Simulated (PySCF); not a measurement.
# CH7BO2Si (SMILES COBO[SiH3]): what the fields show

Input

```
{"job": {"kind": "nmr", "xc": "PBE0", "basis": "pcSseg-1"}, "charge": 0, "multiplicity": 1}
C      2.286871    -0.122248     0.561127
O      0.900297     0.078308     0.468202
B      0.083307    -0.646806    -0.317845
O     -1.220707    -0.377003    -0.319625
Si    -2.374040     0.589196     0.277021
H      2.613645    -0.969429    -0.048311
H      2.544216    -0.307727     1.606684
H      2.798021     0.783197     0.224412
H      0.484037    -1.523081    -1.006164
H     -2.151836     0.910707     1.687863
H     -2.388780     1.810129    -0.530877
H     -3.573834    -0.225927     0.092132
```

Run with:

```sh
OMP_NUM_THREADS=1 python probes_run.py task.json out
```

Geometry: GFN2-xTB.

The calculation used PBE0/pcSseg-1, SCF density, gas phase, non-relativistic in PySCF 2.14.0.

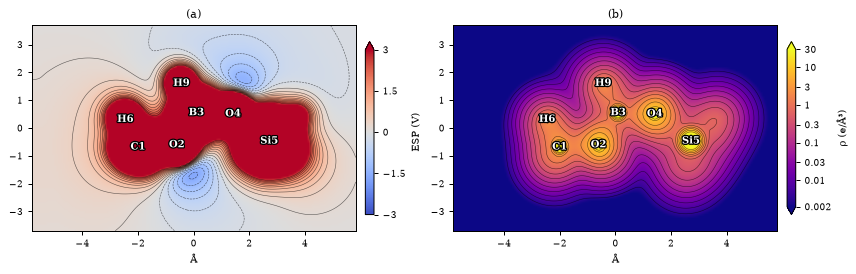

Figure 1. (a) electrostatic potential; (b) electron density on the plane of atoms O2, C1 and H6.

What do the fields say about this system?

- Atoms in the plane: C, O, B, Si and H.
- B–O (1.33 Å): ρ at the midpoint is about 2.2 e/Å³.
- C–O (1.40 Å): the density is about 2.1 e/Å³ at the midpoint, with its minimum of 1.7 e/Å³ about 0.5 Å from C.
- Si–O (1.62 Å): ρ at the midpoint is about 1.1 e/Å³.
- C–H (1.09 Å): the density is about 2 e/Å³ at the midpoint.
- B–H (1.18 Å): the density is about 1.3 e/Å³ at the midpoint.
- In this plane, outside the dense part of the molecule, the potential is most negative (−1.6 V) near O2.

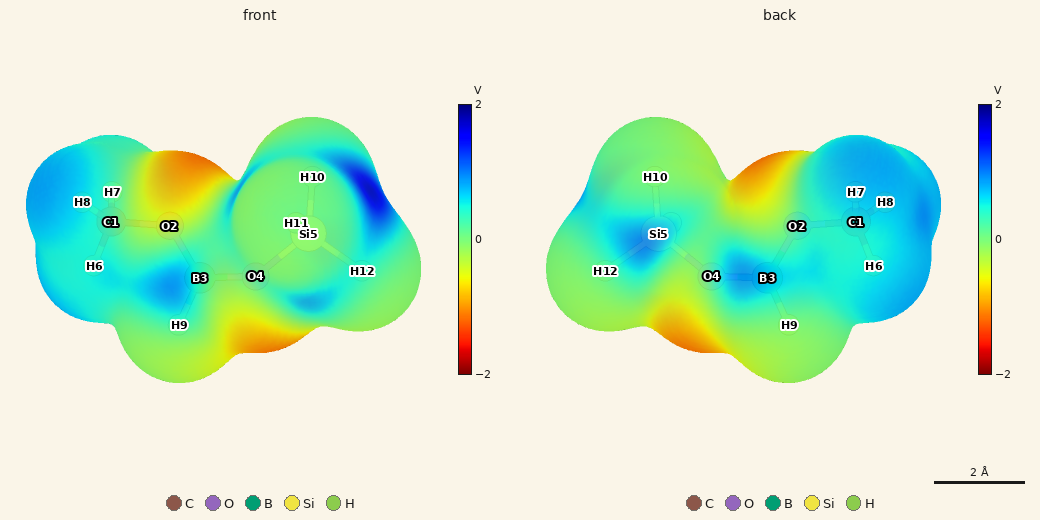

Figure 2. The molecular electrostatic potential painted on the density surface at 0.002 e/bohr³, seen from the front and from behind; red is negative and blue positive.

Describe the electrostatic potential map.

The most negative region (about −1.1 V) lies over O2 and O4, the most positive (about +1.5 V) over Si5.

Time and hardware: the PBE0/pcSseg-1 NMR shielding run behind this (12 atoms in its input) took 9.3 s of wall time on one thread of AMD EPYC 9R45, with a peak memory of 0.61 GiB. The host was shared with other jobs, which can slow a run.
